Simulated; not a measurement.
SnF$_{4}$ (charge −1): geometry relaxation

System: SnF$_{4}$, charge −1, multiplicity 2.
Method: B3LYP/def2-SVP, UKS, core potentials def2-SVP.

The geometry comes from this level: PBE0-D4/def2-TZVP. Figures and captions count atoms from 1; the log counts them from 0 in places.

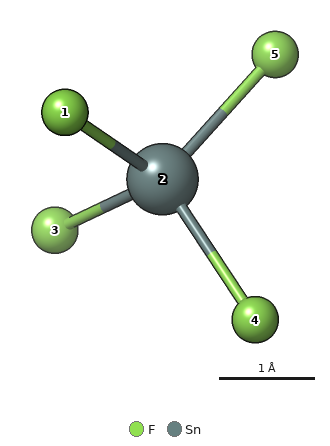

**Figure 1.** The input geometry (ball-and-stick view, seen at a tilt; atoms are numbered from 1 in the order of the input). Sticks mark near contacts. Bond lengths as drawn: F–Sn 1.88 Å.

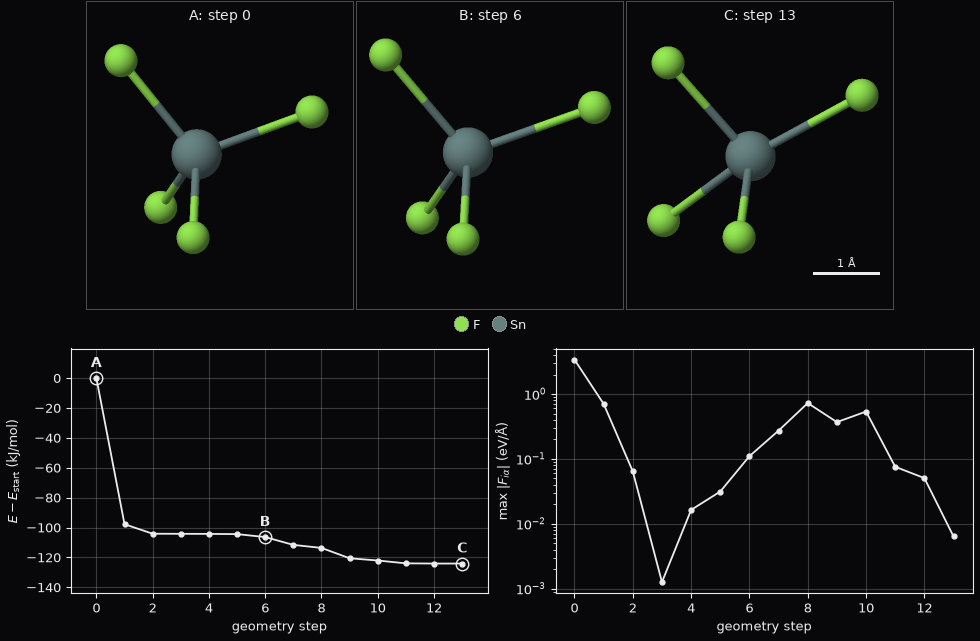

**Figure 2.** Frames of the relaxation (ball-and-stick view, seen at a tilt) above the curves, on which the letters mark them (the first geometry is step 0 here and step 1 in the log).

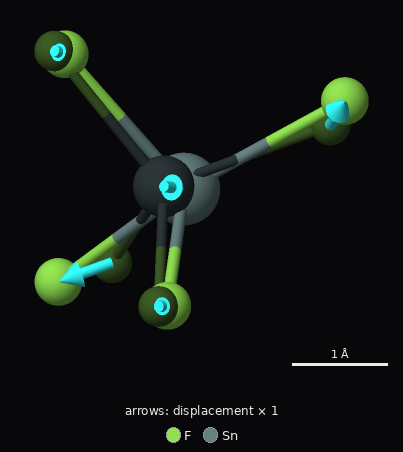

**Figure 3.** Start (faint) and end (solid) with the displacements as teal arrows, at true length (ball-and-stick view, seen at a tilt). The two geometries are laid on each other by the best rigid fit. Over 13 geometry steps the energy falls by 124.1 kJ/mol. Largest force component: 3.4 eV/Å at the start, 0.0064 eV/Å at the end. The largest moves after the best rigid fit, 0.60 Å, are those of F3 and F5. By element the largest moves are F 0.60 Å, Sn 0.38 Å. Among the contacts that change: Sn2–F3 1.876 → 2.038 Å, F1–Sn2 1.876 → 1.980 Å. Among the angles that change: F3–Sn2–F5 109.5° → 161.1°, F1–Sn2–F3 109.5° → 96.1°, F1–Sn2–F4 109.5° → 99.3°. (Atoms are counted from 1 in the order of the input.)

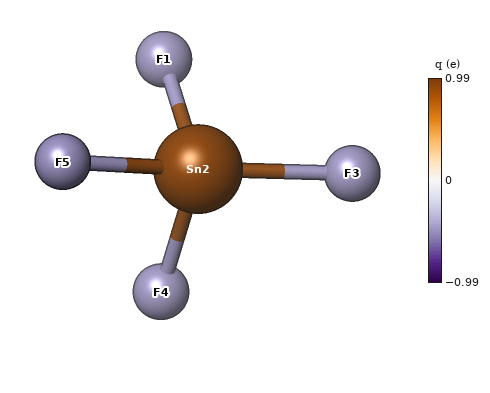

**Figure 4.** Mulliken charges, as the colour of each atom (ball-and-stick view, seen at a tilt; atoms are numbered from 1 in the order of the input). By element: F −0.49 to −0.48 and Sn +0.94 e.

The input that produced these results follows, with the program's output.

Input
```yaml
crystal:
  periodic: [false, false, false]
  atoms:
    - {symbol: F, position_ang: [0.130300, -0.871400, 1.656700]}
    - {symbol: Sn, position_ang: [0.009900, -0.014700, -0.008300]}
    - {symbol: F, position_ang: [-1.285400, 1.340000, 0.078100]}
    - {symbol: F, position_ang: [-0.477600, -1.263800, -1.320800]}
    - {symbol: F, position_ang: [1.672500, 0.736200, -0.447200]}
basis:
  gaussian:
    orbitals: def2-SVP
total_charge: -1
magnetization:
  spin_polarized: true
  initial_magnetization: 1
hamiltonian:
  xc: {name: B3LYP}
relax: {}
```

Command:
```bash
dft run run.yaml --threads 1 --pin off --max-ram 3480MiB --events-out events.jsonl --progress --plain --runs-dir runs
```

Log
```
The last accepted step is kept in runs//last_step.txt (removed where the run ends without a failure and the disk answers)
Functional definition: B3LYP
  name "B3LYP"
  parameter a0 = 0.2
  parameter ax = 0.72
  parameter ac = 0.81
  exchange = (1 - a0 - ax)*slater_x + ax*b88_x + a0*exact_x
  correlation = (1 - ac)*vwn_rpa_c + ac*lyp_c
933 factors; integrals over basis functions are off by at most 1.1e-4 eV
mean field evaluation 1: about -16693.6617 eV, gradient 2.0e1 eV
mean field evaluation 2: about -16691.7523 eV, gradient 3.3e1 eV
mean field evaluation 4: about -16695.0664 eV, gradient 2.4e-1 eV
mean field evaluation 8: about -16695.1169 eV, gradient 8.2e-3 eV
mean field -16695.11691870 eV, -613.5342304057 hartree, gradient 1.6e-5 eV, S^2 0.751333; 0 other end points of the search recorded, 0 dependent functions left out
the calculation of the forces begins
reference -16695.11714432 eV, -613.5342386970 hartree; 30, 29 occupied and 52, 53 virtual orbitals, 933 factors
relax step   1: F+E_penalty+E_count = -16695.11691870 eV  Δ(F+E_penalty+E_count) = +0.000e0 eV  max|allowed force component| = 3.400e0 eV/Å  Δτ_max = 0.0000 Å  (24 SCF iters, accepted)
these checks for a lower state are left out or cut short: starts, cluster_reference, orbital_swaps, neighbouring_geometries, increment
933 factors; integrals over basis functions are off by at most 1.3e-4 eV
mean field evaluation 16: about -16696.1255 eV, gradient 4.7e-1 eV
mean field -16696.12990381 eV, -613.5714569216 hartree, gradient 1.4e-5 eV, S^2 0.752383; 0 other end points of the search recorded, 0 dependent functions left out
[... from here on the field's lines of each further geometry are left out, up to the last ...]
relax step   2: F+E_penalty+E_count = -16696.12990381 eV  Δ(F+E_penalty+E_count) = -1.013e0 eV  max|allowed force component| = 7.062e-1 eV/Å  Δτ_max = 0.1157 Å  (30 SCF iters, accepted)
relax step   3: F+E_penalty+E_count = -16696.19584096 eV  Δ(F+E_penalty+E_count) = -6.594e-2 eV  max|allowed force component| = 6.418e-2 eV/Å  Δτ_max = 0.0390 Å  (31 SCF iters, accepted)
relax step   4: F+E_penalty+E_count = -16696.19646343 eV  Δ(F+E_penalty+E_count) = -6.225e-4 eV  max|allowed force component| = 1.257e-3 eV/Å  Δτ_max = 0.0043 Å  (26 SCF iters, accepted)
relax step   5: F+E_penalty+E_count = -16696.19702238 eV  Δ(F+E_penalty+E_count) = -5.589e-4 eV  max|allowed force component| = 1.634e-2 eV/Å  Δτ_max = 0.0202 Å  (32 SCF iters, accepted)
relax step   6: F+E_penalty+E_count = -16696.19856122 eV  Δ(F+E_penalty+E_count) = -1.539e-3 eV  max|allowed force component| = 3.136e-2 eV/Å  Δτ_max = 0.0205 Å  (32 SCF iters, accepted)
relax step   7: F+E_penalty+E_count = -16696.21904428 eV  Δ(F+E_penalty+E_count) = -2.048e-2 eV  max|allowed force component| = 1.101e-1 eV/Å  Δτ_max = 0.0914 Å  (32 SCF iters, accepted)
relax step   8: F+E_penalty+E_count = -16696.27330523 eV  Δ(F+E_penalty+E_count) = -5.426e-2 eV  max|allowed force component| = 2.731e-1 eV/Å  Δτ_max = 0.1112 Å  (33 SCF iters, accepted)
relax step   9: F+E_penalty+E_count = -16696.29421782 eV  Δ(F+E_penalty+E_count) = -2.091e-2 eV  max|allowed force component| = 7.265e-1 eV/Å  Δτ_max = 0.1961 Å  (38 SCF iters, accepted)
relax step  10: F+E_penalty+E_count = -16696.36602123 eV  Δ(F+E_penalty+E_count) = -7.180e-2 eV  max|allowed force component| = 3.696e-1 eV/Å  Δτ_max = 0.2000 Å  (37 SCF iters, accepted)
relax step  11: F+E_penalty+E_count = -16696.38159523 eV  Δ(F+E_penalty+E_count) = -1.557e-2 eV  max|allowed force component| = 5.374e-1 eV/Å  Δτ_max = 0.1950 Å  (32 SCF iters, accepted)
relax step  12: F+E_penalty+E_count = -16696.40126124 eV  Δ(F+E_penalty+E_count) = -1.967e-2 eV  max|allowed force component| = 7.552e-2 eV/Å  Δτ_max = 0.0764 Å  (33 SCF iters, accepted)
relax step  13: F+E_penalty+E_count = -16696.40266047 eV  Δ(F+E_penalty+E_count) = -1.399e-3 eV  max|allowed force component| = 5.059e-2 eV/Å  Δτ_max = 0.0230 Å  (33 SCF iters, accepted)
the calculation of the forces begins
reference -16696.40295991 eV, -613.5814915485 hartree; 30, 29 occupied and 52, 53 virtual orbitals, 933 factors
relax step  14: F+E_penalty+E_count = -16696.40274134 eV  Δ(F+E_penalty+E_count) = -8.087e-5 eV  max|allowed force component| = 6.353e-3 eV/Å  Δτ_max = 0.0045 Å  (27 SCF iters, accepted)
933 factors; integrals over basis functions are off by at most 1.4e-4 eV
mean field -16696.40274134 eV, -613.5814835161 hartree, gradient 1.6e-5 eV, S^2 0.752736; 1 other end points of the search recorded, 0 dependent functions left out
the calculation of the forces begins
reference -16696.40295991 eV, -613.5814915485 hartree; 30, 29 occupied and 52, 53 virtual orbitals, 933 factors
Total energy: -16696.40295991 eV, -613.5814915485 hartree
Atom 0 at     0.143101    -0.743913     1.587134 Å, force     0.000761     0.001196     0.004276 eV/Å
Atom 1 at     0.076402     0.354802    -0.059058 Å, force    -0.001114    -0.006353    -0.000888 eV/Å
Atom 2 at    -1.806023     1.077961     0.237367 Å, force     0.002230     0.001735    -0.000078 eV/Å
Atom 3 at    -0.439616    -1.047797    -1.358304 Å, force    -0.000538     0.000808    -0.003705 eV/Å
Atom 4 at     2.075836     0.285247    -0.448638 Å, force    -0.001339     0.002614     0.000396 eV/Å
Dipole moment:     0.072557     0.403482    -0.055316 e Å
```

Trajectory as extended XYZ (Å, eV, eV/Å), 14 frames, from step=1 to step=14
```
5
Properties=species:S:1:pos:R:3:forces:R:3 step=1 energy=-16695.11692
F     0.1303   -0.8714    1.6567    0.2460  -1.7496   3.3997
Sn    0.0099   -0.0147   -0.0083    0.0016   0.0000   0.0004
F    -1.2854    1.3400    0.0781   -2.6462   2.7677   0.1762
F    -0.4776   -1.2638   -1.3208   -0.9959  -2.5512  -2.6805
F     1.6725    0.7362   -0.4472    3.3945   1.5332  -0.8959
5
Properties=species:S:1:pos:R:3:forces:R:3 step=2 energy=-16696.12990
F     0.1378   -0.9243    1.7593    0.0512  -0.3636   0.7062
Sn    0.0099   -0.0147   -0.0083    0.0005   0.0000   0.0001
F    -1.3652    1.4235    0.0833   -0.5499   0.5751   0.0365
F    -0.5077   -1.3408   -1.4016   -0.2070  -0.5300  -0.5567
F     1.7750    0.7825   -0.4742    0.7052   0.3186  -0.1860
5
Properties=species:S:1:pos:R:3:forces:R:3 step=3 energy=-16696.19584
F     0.1404   -0.9421    1.7937    0.0047  -0.0331   0.0642
Sn    0.0099   -0.0147   -0.0083    0.0001   0.0000   0.0000
F    -1.3921    1.4517    0.0850   -0.0501   0.0524   0.0033
F    -0.5179   -1.3667   -1.4288   -0.0188  -0.0482  -0.0506
F     1.8094    0.7981   -0.4832    0.0642   0.0290  -0.0169
5
Properties=species:S:1:pos:R:3:forces:R:3 step=4 energy=-16696.19646
F     0.1407   -0.9441    1.7974    0.0001  -0.0007   0.0012
Sn    0.0099   -0.0146   -0.0083    0.0000   0.0000   0.0000
F    -1.3950    1.4548    0.0852   -0.0011   0.0011   0.0000
F    -0.5190   -1.3696   -1.4317   -0.0003  -0.0009  -0.0009
F     1.8132    0.7998   -0.4841    0.0013   0.0005  -0.0003
5
Properties=species:S:1:pos:R:3:forces:R:3 step=5 energy=-16696.19702
F     0.1459   -0.9540    1.7845    0.0025  -0.0034  -0.0136
Sn    0.0039    0.0009   -0.0059    0.0052   0.0021   0.0023
F    -1.4129    1.4642    0.0844   -0.0163   0.0083  -0.0009
F    -0.5071   -1.3695   -1.4178    0.0082   0.0052   0.0130
F     1.8199    0.7847   -0.4867    0.0004  -0.0123  -0.0008
5
Properties=species:S:1:pos:R:3:forces:R:3 step=6 energy=-16696.19856
F     0.1511   -0.9637    1.7714    0.0024  -0.0017  -0.0314
Sn   -0.0016    0.0165   -0.0034    0.0179   0.0045   0.0072
F    -1.4313    1.4730    0.0834   -0.0276   0.0076  -0.0030
F    -0.4953   -1.3687   -1.4037    0.0141   0.0160   0.0275
F     1.8269    0.7691   -0.4892   -0.0068  -0.0264  -0.0003
5
Properties=species:S:1:pos:R:3:forces:R:3 step=7 energy=-16696.21904
F     0.1452   -0.9908    1.7461   -0.0208  -0.0524  -0.0495
Sn    0.0198    0.0787    0.0268    0.0212   0.0427   0.0289
F    -1.5122    1.4369    0.0608   -0.0853  -0.0263  -0.0347
F    -0.4818   -1.3078   -1.3510    0.0301   0.0854   0.1101
F     1.8787    0.7094   -0.5242    0.0549  -0.0493  -0.0549
5
Properties=species:S:1:pos:R:3:forces:R:3 step=8 energy=-16696.27330
F     0.1301   -1.0406    1.7063   -0.0318   0.0977  -0.2194
Sn    0.0488    0.1605    0.0687    0.0289   0.1690   0.1853
F    -1.6095    1.3989    0.0280    0.1469  -0.2731  -0.0557
F    -0.4609   -1.2364   -1.2684    0.0408   0.1662   0.0989
F     1.9413    0.6440   -0.5760   -0.1847  -0.1598  -0.0092
5
Properties=species:S:1:pos:R:3:forces:R:3 step=9 energy=-16696.29422
F     0.1067   -1.0914    1.6562    0.0318   0.4173  -0.2404
Sn    0.0990    0.2834    0.1597   -0.1057   0.0580   0.0246
F    -1.7301    1.2931   -0.0345    0.7265  -0.3723   0.1196
F    -0.4231   -1.0774   -1.1600   -0.0257  -0.0367  -0.2042
F     1.9971    0.5185   -0.6629   -0.6268  -0.0663   0.3004
5
Properties=species:S:1:pos:R:3:forces:R:3 step=10 energy=-16696.36602
F     0.0906   -0.9123    1.6040    0.0586   0.1155   0.0265
Sn    0.0909    0.3205    0.0394    0.1618   0.0638  -0.0159
F    -1.7683    1.1811    0.1267    0.1519  -0.0995   0.0140
F    -0.4337   -1.0802   -1.2471   -0.0027   0.0003  -0.1622
F     2.0702    0.4172   -0.5645   -0.3696  -0.0800   0.1377
5
Properties=species:S:1:pos:R:3:forces:R:3 step=11 energy=-16696.38159
F     0.1489   -0.7279    1.6251   -0.0390  -0.0116  -0.0859
Sn    0.0670    0.3549   -0.0352    0.3479  -0.0172  -0.1733
F    -1.8437    1.0610    0.2375    0.2661  -0.1000  -0.0349
F    -0.4195   -1.0081   -1.3944   -0.0376   0.0443   0.1437
F     2.0970    0.2463   -0.4744   -0.5374   0.0844   0.1503
5
Properties=species:S:1:pos:R:3:forces:R:3 step=12 energy=-16696.40126
F     0.1340   -0.7627    1.5744    0.0256  -0.0049   0.0755
Sn    0.0802    0.3560   -0.0549   -0.0335   0.0271  -0.0171
F    -1.8038    1.0877    0.2319    0.0466  -0.0059  -0.0035
F    -0.4420   -1.0551   -1.3384    0.0025  -0.0103  -0.0664
F     2.0813    0.3004   -0.4545   -0.0411  -0.0060   0.0115
5
Properties=species:S:1:pos:R:3:forces:R:3 step=13 energy=-16696.40266
F     0.1426   -0.7464    1.5882    0.0009  -0.0208   0.0262
Sn    0.0762    0.3510   -0.0572    0.0072   0.0506  -0.0120
F    -1.8036    1.0809    0.2351   -0.0133   0.0004   0.0044
F    -0.4401   -1.0486   -1.3576   -0.0067  -0.0240  -0.0180
F     2.0747    0.2893   -0.4500    0.0118  -0.0062  -0.0006
5
Properties=species:S:1:pos:R:3:forces:R:3 step=14 energy=-16696.40274
F     0.1431   -0.7439    1.5871    0.0008   0.0012   0.0043
Sn    0.0764    0.3548   -0.0591   -0.0011  -0.0064  -0.0009
F    -1.8060    1.0780    0.2374    0.0022   0.0017  -0.0001
F    -0.4396   -1.0478   -1.3583   -0.0005   0.0008  -0.0037
F     2.0758    0.2852   -0.4486   -0.0013   0.0026   0.0004
```

Summary

```json
{"quantity": "outcome", "value": "converged"}
{"quantity": "total energy", "value": "−613.581492 hartree"}
{"quantity": "basis functions", "value": "82"}
{"quantity": "largest force", "value": "0.007 eV/Å"}
{"quantity": "⟨S²⟩", "value": "0.753"}
{"quantity": "SCF solution under orbital rotations", "value": "stable"}
{"quantity": "hardware", "value": "1 thread of Arm Neoverse V2, 24 GiB of memory available, shared host"}
{"quantity": "wall time", "value": "77 s"}
{"quantity": "peak memory", "value": "0.25 GiB"}
```
